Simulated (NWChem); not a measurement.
# SiH2OF (charge +1): single-point calculation

- system: SiH2OF, charge +1
- method: B3LYP/6-31G*, RKS (NWChem 7.3.0)

The geometry is that of the parent species in another charge or spin state. The geometry comes from this level: PBE0-D4/def2-TZVP.

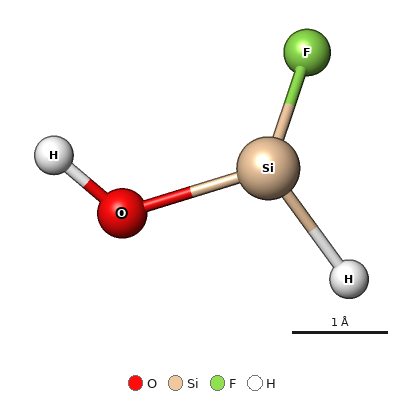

**Figure 1.** The structure as given in the input (ball-and-stick view, seen at a tilt).

The input:
```
start work
title "FH2OSi"
memory total 2200 mb
charge 1

geometry units angstrom noautosym nocenter noautoz
 load work.xyz
end

basis cartesian
 O library 6-31G*
 Si library 6-31G*
 F library 6-31G*
 H library 6-31G*
end

dft
 xc b3lyp
 grid xfine
 convergence energy 1e-08
 maxiter 100
 mulliken
 print low
end

task dft energy
```

File work.xyz:
```
5
FH2OSi
O     -0.615200    -0.884600    -0.276300
Si     0.283900     0.245700     0.493100
F      0.207000     1.646500    -0.283100
H     -1.564500    -0.765100    -0.338000
H      1.688800    -0.242600     0.404400
```

Command:
```bash
nwchem work.nw > work.out
```

Output:
```
Northwest Computational Chemistry Package (NWChem) 7.3.0
             --------------------------------------------------------

           Job information
           ---------------

    nwchem branch   = 7.3.0
    use scalapack   = T
    input           = work.nw
    prefix          = work.
    data base       = ./work.db
    status          = startup
    nproc           =        1

           Memory information
           ------------------

    heap     =     72089596 doubles =      550.0 Mbytes
    stack    =     72089601 doubles =      550.0 Mbytes
    global   =    144179200 doubles =     1100.0 Mbytes (distinct from heap & stack)
    total    =    288358397 doubles =     2200.0 Mbytes
    verify   = yes
    hardfail = no

           Directory information
           ---------------------

  0 permanent = .
  0 scratch   = .

                                NWChem Input Module
                                -------------------

                                      FH2OSi
                                      ------

 Scaling coordinates for geometry "geometry" by  1.889725989
 (inverse scale =  0.529177249)

                             Geometry "geometry" -> ""
                             -------------------------

 Output coordinates in angstroms (scale by  1.889725989 to convert to a.u.)

  No.       Tag          Charge          X              Y              Z
 ---- ---------------- ---------- -------------- -------------- --------------
    1 O                    8.0000    -0.61520000    -0.88460000    -0.27630000
    2 Si                  14.0000     0.28390000     0.24570000     0.49310000
    3 F                    9.0000     0.20700000     1.64650000    -0.28310000
    4 H                    1.0000    -1.56450000    -0.76510000    -0.33800000
    5 H                    1.0000     1.68880000    -0.24260000     0.40440000

      Atomic Mass
      -----------

      O                 15.994910
      Si                27.976930
      F                 18.998400
      H                  1.007825

 Effective nuclear repulsion energy (a.u.)     110.1367748868

            Nuclear Dipole moment (a.u.)
            ----------------------------
        X                 Y               Z
 ---------------- ---------------- ----------------
     1.9658819459    19.2256942626     4.1791290237

            XYZ format geometry
            -------------------
     5
 geometry
 O                    -0.61520000    -0.88460000    -0.27630000
 Si                    0.28390000     0.24570000     0.49310000
 F                     0.20700000     1.64650000    -0.28310000
 H                    -1.56450000    -0.76510000    -0.33800000
 H                     1.68880000    -0.24260000     0.40440000

 ==============================================================================
                                internuclear distances
 ------------------------------------------------------------------------------
       center one      |      center two      | atomic units |  angstroms
 ------------------------------------------------------------------------------
    2 Si               |   1 O                |     3.09242  |     1.63644
    3 F                |   2 Si               |     3.02984  |     1.60332
    4 H                |   1 O                |     1.81183  |     0.95878
    5 H                |   2 Si               |     2.81566  |     1.48998
 ------------------------------------------------------------------------------
                         number of included internuclear distances:          4
 ==============================================================================

 ==============================================================================
                                 internuclear angles
 ------------------------------------------------------------------------------
        center 1       |       center 2       |       center 3       |  degrees
 ------------------------------------------------------------------------------
    2 Si               |   1 O                |   4 H                |   119.22
    1 O                |   2 Si               |   3 F                |   110.46
    1 O                |   2 Si               |   5 H                |   105.29
    3 F                |   2 Si               |   5 H                |   107.62
 ------------------------------------------------------------------------------
                            number of included internuclear angles:          4
 ==============================================================================

                      Basis "ao basis" -> "" (cartesian)
                      -----
  [basis functions not shown]

 Summary of "ao basis" -> "" (cartesian)
 ------------------------------------------------------------------------------
       Tag                 Description            Shells   Functions and Types
 ---------------- ------------------------------  ------  ---------------------
 O                           6-31G*                  6       15   3s2p1d
 Si                          6-31G*                  8       19   4s3p1d
 F                           6-31G*                  6       15   3s2p1d
 H                           6-31G*                  2        2   2s

                                 NWChem DFT Module
                                 -----------------

                                      FH2OSi

  Caching 1-el integrals
   Time after variat. SCF:      0.5

     ---------------------------------------------
      Total Density - Mulliken Population Analysis
     ---------------------------------------------

    Atom       Charge   Shell Charges
 -----------   ------   -------------------------------------------------------
    1 O    8     9.00   2.00  1.00  3.38  0.79  1.78  0.05
    2 Si  14    12.34   2.00  2.01  6.00  1.10  0.87  0.19  0.06  0.11
    3 F    9     9.59   2.00  1.05  3.71  0.80  1.94  0.10
    4 H    1     0.36   0.31  0.05
    5 H    1     0.71   0.34  0.37
   Time prior to 1st pass:      0.5

           Memory utilization after 1st SCF pass:
           Heap Space remaining (MW):       35.15            35152676
          Stack Space remaining (MW):       72.09            72089148

   convergence    iter        energy       DeltaE   RMS-Dens  Diis-err    time
 ---------------- ----- ----------------- --------- --------- ---------  ------
 d= 0,ls=0.0,diis     1   -465.2245471558 -5.75D+02  4.74D-02  2.84D+00     3.6
 d= 0,ls=0.0,diis     2   -464.2920670687  9.32D-01  3.73D-02  1.13D+01     5.3
 d= 0,ls=0.0,diis     3   -465.4582154782 -1.17D+00  8.13D-03  1.52D-01     6.8
 d= 0,ls=0.0,diis     4   -465.4671064681 -8.89D-03  3.34D-03  1.11D-01     8.4
 d= 0,ls=0.0,diis     5   -465.4771020442 -1.00D-02  9.26D-04  4.19D-03    10.2
  Resetting Diis
 d= 0,ls=0.0,diis     6   -465.4775042216 -4.02D-04  1.52D-04  8.77D-05    11.9
 d= 0,ls=0.0,diis     7   -465.4775158980 -1.17D-05  7.57D-05  4.97D-06    13.6
 d= 0,ls=0.0,diis     8   -465.4775145021  1.40D-06  4.43D-05  1.96D-05    15.2
 d= 0,ls=0.0,diis     9   -465.4775165507 -2.05D-06  7.38D-06  1.95D-07    16.8
 d= 0,ls=0.0,diis    10   -465.4775165726 -2.19D-08  2.11D-06  4.83D-08    19.1
 d= 0,ls=0.0,diis    11   -465.4775165767 -4.15D-09  6.81D-07  1.62D-09    21.2

         Total DFT energy =     -465.477516576735
      One electron energy =     -855.133455198753
           Coulomb energy =      319.963516653704
    Exchange-Corr. energy =      -40.444352918454
 Nuclear repulsion energy =      110.136774886767

 Numeric. integr. density =       31.999999996316

     Total iterative time =     20.8s

     ---------------------------------------------
      Total Density - Mulliken Population Analysis
     ---------------------------------------------

    Atom       Charge   Shell Charges
 -----------   ------   -------------------------------------------------------
    1 O    8     8.53   1.99  0.93  2.92  0.87  1.77  0.05
    2 Si  14    12.83   2.00  1.99  5.96  1.11  1.34  0.10  0.15  0.18
    3 F    9     9.25   1.99  0.97  3.29  0.91  2.00  0.08
    4 H    1     0.50   0.44  0.06
    5 H    1     0.88   0.46  0.42

     -------------------------------------------
      Total Density - Lowdin Population Analysis
     -------------------------------------------

    Atom       Charge   Shell Charges
 -----------   ------   -------------------------------------------------------
    1 O    8     8.44   1.98  0.73  2.77  0.46  1.96  0.55
    2 Si  14    12.90   2.00  1.97  5.87  0.41  1.20  0.25  0.42  0.79
    3 F    9     9.21   1.98  0.87  3.15  0.53  2.18  0.51
    4 H    1     0.58   0.40  0.18
    5 H    1     0.87   0.44  0.43

 Task  times  cpu:       21.2s     wall:       21.2s
 Total times  cpu:       21.3s     wall:       21.3s
```

Key numbers:

| quantity | value |
| --- | --- |
| outcome | converged |
| total energy | −465.477517 hartree |
| hardware | 1 thread of Intel Xeon @ 2.50GHz (Skylake/Cascade Lake), 32 GiB of memory available, shared host |
| wall time | 22 s |
| peak memory | 0.12 GiB |
